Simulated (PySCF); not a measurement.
## Geometry relaxation, with input and output: SiH$_{4}$S

System: SiH$_{4}$S (sulfanylsilane), SMILES [SiH3]S.
Method: PBE0-D3(BJ)/def2-SVP geometry optimisation, gas phase (PySCF 2.14.0).

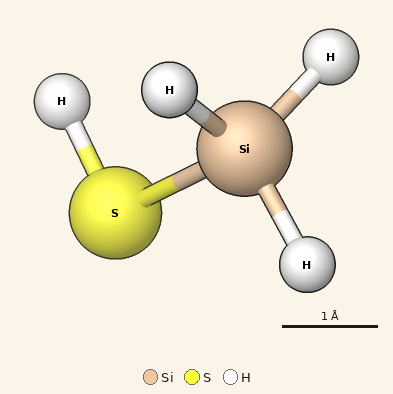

Fig. 1: The structure as given in the input (ball-and-stick view, seen at a tilt).

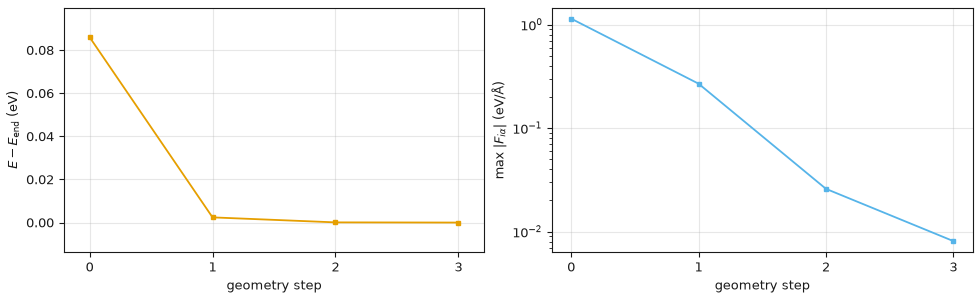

Fig. 2: Progress of the relaxation, step by step (steps are counted from 0).

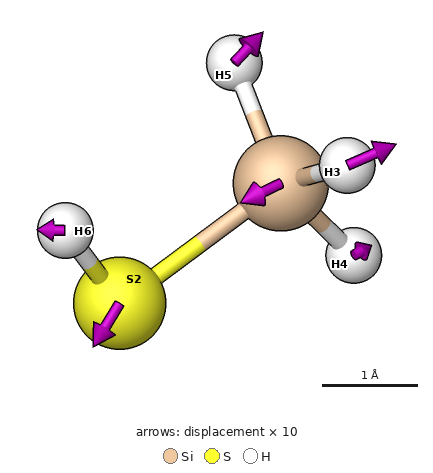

Fig. 3: The starting structure with the displacements as pink arrows, magnified 10 times (ball-and-stick view, seen at a tilt). The two geometries are laid on each other by the best rigid fit. H3 moves most after the best rigid fit: 0.058 Å. Largest moves by element: H 0.058 Å, S 0.056 Å, Si 0.052 Å. Distances before and after: Si1–H4 1.451 → 1.490 Å, Si1–H3 1.457 → 1.494 Å, S2–H6 1.324 → 1.351 Å. Among the angles that change: S2–Si1–H3 107.7° → 111.7°, H3–Si1–H4 113.3° → 109.8°, H3–Si1–H5 111.1° → 108.6°. After 3 geometry steps the energy has fallen by 0.086 eV. Largest force component: 1.1 eV/Å at the start, 0.0081 eV/Å at the end. (Atoms are counted from 1 in the order of the input.)

These pictures come from the run below.

### The input
```
{"job": {"xc": "PBE0", "basis": "def2-SVP", "d3": "d3bj", "grid": 1, "kind": "geom"}, "charge": 0, "multiplicity": 1}
Si    -0.579142    -0.004971     0.004733
S      1.403436     0.785763    -0.227301
H     -0.681621    -0.554945     1.350163
H     -1.423806     1.155851    -0.205475
H     -0.769719    -1.042135    -1.001122
H      2.057097    -0.335583     0.035854
```

The first line tells a small driver script what to run in PySCF; the rest is the geometry in Å.

Launched with:
```bash
OMP_NUM_THREADS=1 python <driver script> task.json out
```

### Output
```
step   0  E = -689.61863628  max force = 0.022226
step   1  E = -689.62170937  max force = 0.005227
step   2  E = -689.62179475  max force = 0.000503
step   3  E = -689.62179781  max force = 0.000157
optimisation converged
```

### Trajectory as extended XYZ (Å, eV, eV/Å), 4 frames, from step=0 to step=3
```
6
Properties=species:S:1:pos:R:3:forces:R:3 step=0 energy=-18765.47892
Si   -0.5791   -0.0050    0.0047    1.1429   0.0964  -0.0662
S     1.4034    0.7858   -0.2273   -0.1414   0.8974  -0.1988
H    -0.6816   -0.5550    1.3502   -0.3323  -0.2994   0.6042
H    -1.4238    1.1559   -0.2055   -0.5780   0.4960  -0.0865
H    -0.7697   -1.0421   -1.0011   -0.3716  -0.5091  -0.4076
H     2.0571   -0.3356    0.0358    0.2804  -0.6812   0.1550
6
Properties=species:S:1:pos:R:3:forces:R:3 step=1 energy=-18765.56254
Si   -0.5199   -0.0112    0.0000   -0.0874   0.0734   0.0002
S     1.4351    0.8515   -0.2266    0.0766  -0.2688   0.0605
H    -0.7334   -0.5835    1.3631    0.0394  -0.0026   0.0041
H    -1.4561    1.1290   -0.2099   -0.0086   0.0002  -0.0023
H    -0.8073   -1.0762   -1.0070    0.0500  -0.0045  -0.0113
H     2.0898   -0.3114    0.0367   -0.0699   0.2023  -0.0513
6
Properties=species:S:1:pos:R:3:forces:R:3 step=2 energy=-18765.56487
Si   -0.5269   -0.0029    0.0006   -0.0110  -0.0259   0.0068
S     1.4392    0.8343   -0.2212   -0.0006   0.0142   0.0039
H    -0.7341   -0.5778    1.3641    0.0023   0.0072  -0.0080
H    -1.4609    1.1384   -0.2121    0.0117   0.0016  -0.0020
H    -0.7998   -1.0706   -1.0083    0.0056   0.0085   0.0022
H     2.0905   -0.3222    0.0333   -0.0079  -0.0056  -0.0029
6
Properties=species:S:1:pos:R:3:forces:R:3 step=3 energy=-18765.56495
Si   -0.5271   -0.0049   -0.0003    0.0020   0.0035   0.0051
S     1.4377    0.8376   -0.2132   -0.0042   0.0070   0.0021
H    -0.7379   -0.5790    1.3624   -0.0032  -0.0013  -0.0025
H    -1.4591    1.1373   -0.2162   -0.0005  -0.0008  -0.0018
H    -0.7932   -1.0711   -1.0117    0.0019  -0.0004  -0.0016
H     2.0877   -0.3207    0.0353    0.0040  -0.0081  -0.0013
```

### Results in brief

```csv
quantity,value
outcome,converged
total energy,−689.621798 hartree
dipole moment,1.21 D
point group,Cs
hardware,"1 CPU thread, shared host"
wall time,2.4 s
peak memory,0.28 GiB
```

Hardware used: one thread of Intel Xeon 6975P-C. The machine was shared with other jobs.
